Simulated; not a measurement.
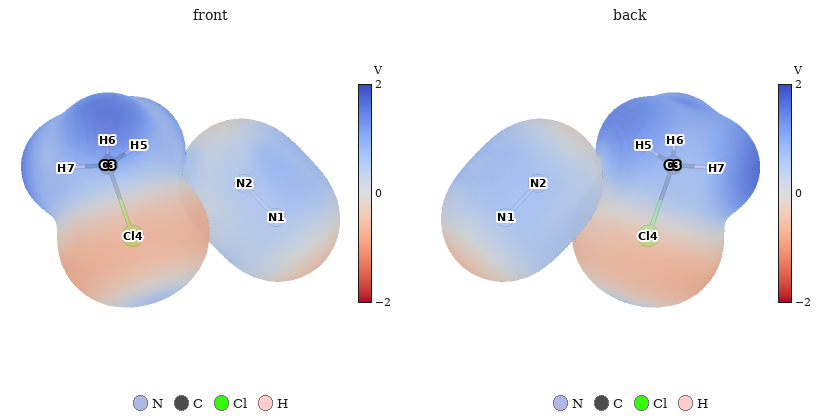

Figure. N2···CH3Cl (SMILES N#N.CCl). The molecular electrostatic potential painted on the density surface at 0.004 e/bohr³, seen from the front and from behind; the colour scale runs from red (negative) to blue (positive).

Geometry: PBE0-D4/def2-TZVP.

Theory: RKS PBE0-D4/def2-TZVPPD.

```
atom    x (Å)    y (Å)    z (Å)
   N   0.6757  -0.0052  -3.2129
   N  -0.1117  -0.1011  -2.4664
   C  -0.2548   0.0066   1.1715
  Cl   1.4566   0.1822   0.7398
   H  -0.8293  -0.1285   0.2583
   H  -0.5750   0.9066   1.6910
   H  -0.3615  -0.8606   1.8187
```

### Which sites attract a positive test charge, and which a negative one?

A positive charge is drawn to the negative regions and a negative charge to the positive ones. The most negative region (about −0.7 V) lies over Cl4, the most positive (about +1.6 V) over H6 and H7. Cl4 shows a σ-hole: about +0.6 V at the tip opposite its bond, against about −0.4 V on its flanks.

The PBE0-D4/def2-TZVPPD run behind this (7 atoms in its input) took 3.1 s on 4 threads of Arm Neoverse V1. Launch command: `dft run in.yaml --threads 4 --pin off --events-out ev --progress --plain --max-ram 9574MiB`. The host was shared, so the time is rough. The program was a development build.
